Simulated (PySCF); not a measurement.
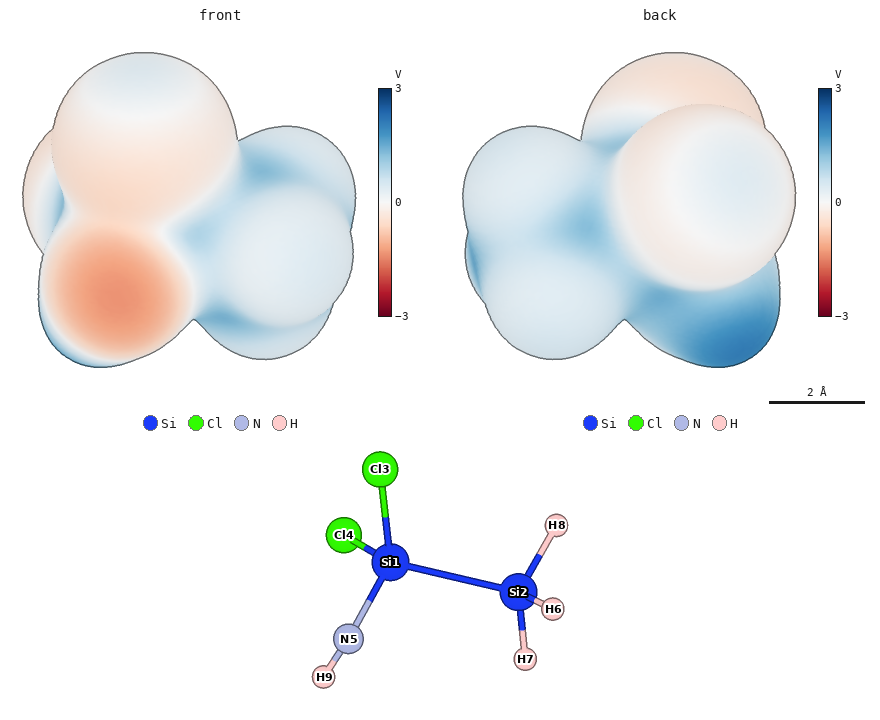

Figure. Cl$_{2}$H$_{4}$NSi$_{2}$ (SMILES [NH][Si]([SiH3])(Cl)Cl) (doublet). The molecular electrostatic potential painted on the density surface at 0.002 e/bohr³, seen from the front and from behind; the colour scale runs from red (negative) to blue (positive). The bare structure is drawn below in the same view.

Geometry: PBE0-D3(BJ)/def2-SVP.

Theory: UKS B3LYP, IGLO-III on Cl N Si, pcH-1 on H, non-relativistic, mean-field spin-orbit, GIAO in PySCF.

| atom | x (Å) | y (Å) | z (Å) |
| --- | --- | --- | --- |
| Si | 0.3871 | 0.5049 | 0.6875 |
| Si | -0.7099 | -1.0826 | -0.6404 |
| Cl | -0.6149 | 0.7278 | 2.4722 |
| Cl | 2.3082 | -0.1570 | 1.1049 |
| N | 0.3180 | 2.0140 | -0.1666 |
| H | -2.1064 | -0.6306 | -0.9035 |
| H | 0.0313 | -1.2404 | -1.9268 |
| H | -0.7150 | -2.3752 | 0.1059 |
| H | 1.1459 | 2.2158 | -0.7416 |

Q: Describe the electrostatic potential map.

A: The most negative region (about −1.3 V) lies over N5, the most positive (about +2.0 V) over H9. Cl3 shows a σ-hole: about +0.3 V at the tip opposite its bond, against about −0.3 V on its flanks. Cl4 shows a σ-hole: about +0.3 V at the tip opposite its bond, against about −0.2 V on its flanks. N5 is a likely acceptor of a hydrogen bond.

Run time: the PySCF run behind this (9 atoms in its input) took 83 s (wall time) on one thread of Arm Neoverse V1, with a peak memory of 0.91 GiB. The host was shared, so the time is rough.
